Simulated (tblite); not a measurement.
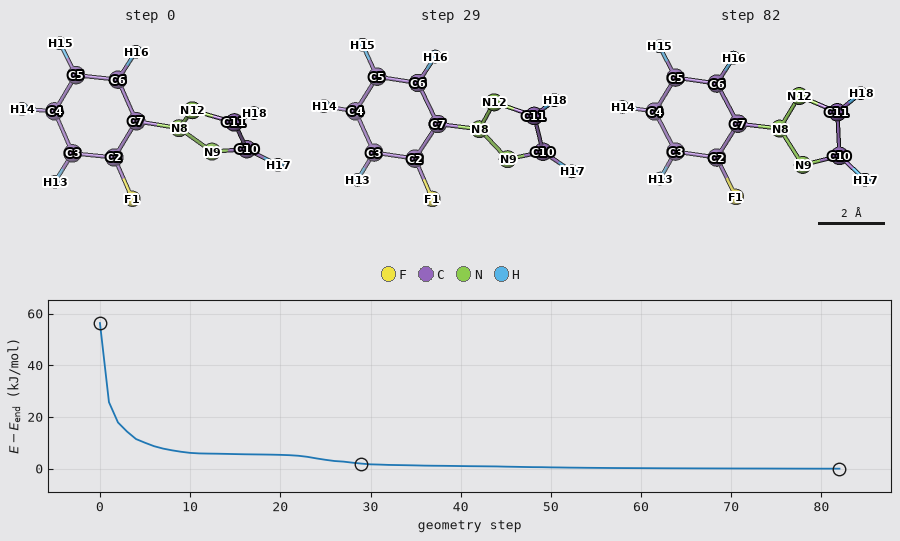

Frames of a relaxation of C8H6FN3, marked on the history of the run. A ball-and-stick model, seen at a tilt.

Computed with GFN2-xTB geometry optimisation, gas phase (tblite 0.8.0). 

Q: What happens along the run?

A: After 82 geometry steps the energy has fallen by 56.4 kJ/mol. The atom that moves furthest after the best rigid fit is H18 (0.91 Å). By element the largest moves are H 0.91 Å, N 0.68 Å, C 0.46 Å, F 0.37 Å. Near-neighbour distances that change, for instance: C11–N12 1.361 → 1.318 Å, C7–N8 1.429 → 1.392 Å, F1–C2 1.376 → 1.342 Å, N9–C10 1.349 → 1.317 Å. Among the angles between lasting bonds that change: N9–N8–N12 107.4° → 114.5°, C7–N8–N9 129.9° → 124.0°, N8–N9–C10 110.6° → 104.9°. Groups turn about C7–N8 by about 45°. Cost: 0.66 s on 1 thread of Intel(R) Xeon(R) Platinum 8488C (shared host). From step 0 to 29: H18 moves most (0.48 Å), energy −54.4 kJ/mol. From step 29 to 82: H17 moves most (0.53 Å), energy −1.96 kJ/mol.

```json
{"step": "0", "E − E(0), kJ/mol": "0.00"}
{"step": "1", "E − E(0), kJ/mol": "-30.61"}
{"step": "2", "E − E(0), kJ/mol": "-38.47"}
{"step": "3", "E − E(0), kJ/mol": "-41.98"}
{"step": "4", "E − E(0), kJ/mol": "-44.88"}
{"step": "5", "E − E(0), kJ/mol": "-46.32"}
{"step": "6", "E − E(0), kJ/mol": "-47.65"}
{"step": "7", "E − E(0), kJ/mol": "-48.58"}
{"step": "8", "E − E(0), kJ/mol": "-49.26"}
{"step": "9", "E − E(0), kJ/mol": "-49.81"}
{"step": "10", "E − E(0), kJ/mol": "-50.24"}
{"step": "14", "E − E(0), kJ/mol": "-50.63"}
{"step": "18", "E − E(0), kJ/mol": "-50.87"}
{"step": "21", "E − E(0), kJ/mol": "-51.13"}
{"step": "25", "E − E(0), kJ/mol": "-52.92"}
{"step": "29", "E − E(0), kJ/mol": "-54.39"}
{"step": "33", "E − E(0), kJ/mol": "-54.96"}
{"step": "37", "E − E(0), kJ/mol": "-55.22"}
{"step": "40", "E − E(0), kJ/mol": "-55.34"}
{"step": "44", "E − E(0), kJ/mol": "-55.49"}
{"step": "48", "E − E(0), kJ/mol": "-55.76"}
{"step": "52", "E − E(0), kJ/mol": "-55.94"}
{"step": "55", "E − E(0), kJ/mol": "-56.04"}
{"step": "59", "E − E(0), kJ/mol": "-56.14"}
{"step": "63", "E − E(0), kJ/mol": "-56.20"}
{"step": "67", "E − E(0), kJ/mol": "-56.25"}
{"step": "71", "E − E(0), kJ/mol": "-56.28"}
{"step": "74", "E − E(0), kJ/mol": "-56.30"}
{"step": "78", "E − E(0), kJ/mol": "-56.34"}
{"step": "82", "E − E(0), kJ/mol": "-56.35"}
```
